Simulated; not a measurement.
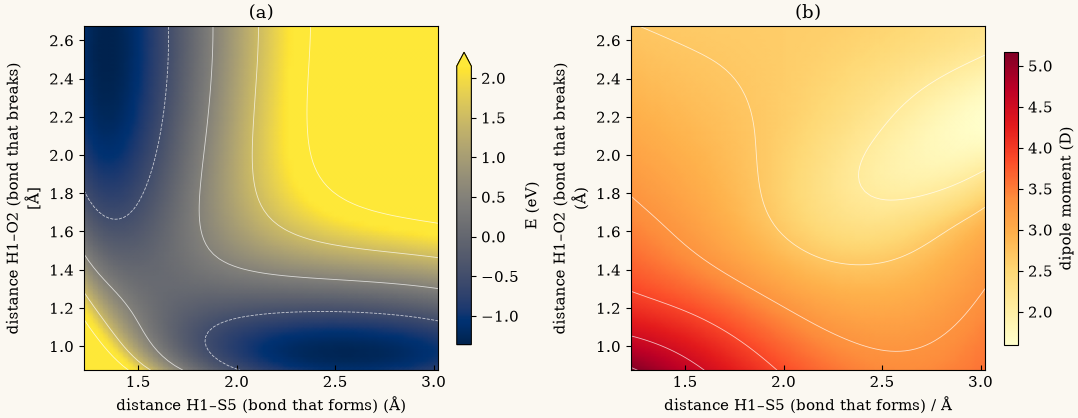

The reacting system CH3NOS (one molecule; an intramolecular 1,3-shift). First axis: distance H1–S5 (bond that forms). Second axis: distance H1–O2 (bond that breaks). Relaxed at each point: all other coordinates. The grid has 9 × 9 points. Points are written as (first, second). Energies: eV, counted from a guessed transition structure relaxed with its forming and breaking bonds held. The reference is spin-restricted, so regions where a bond is pulled apart into radicals lie too high. Level of theory: RKS BHLYP-D4/def2-SVP.

Panel (a) is the energy and panel (b) the computed dipole moment on the same grid.

The picture shows a smooth colour map with a few white contour lines, one colour for all values above the top of the scale. Between grid points the surface is interpolated.

Question: How does the dipole moment vary over the map, and what is it at the lowest grid point?

Answer: Leaving out the highest fifth of the energies, it runs from 2.29 D at (2.224 Å, 1.873 Å) to 4.60 D at (1.542 Å, 0.873 Å). At the lowest grid point, (1.358 Å, 2.673 Å), it is 2.68 D. That point lies on the edge of the scan.

Time and hardware: the run behind this (7 atoms in its input) took 18 min of wall time on one thread of Intel Xeon Platinum 8488C (Sapphire Rapids). The command was `dft run input.yaml --threads 1 --pin off --max-ram 2560MiB --backend cpu --events-out ev --progress --plain --runs-dir out`. The host was shared, so the time is rough. The program was a development build.
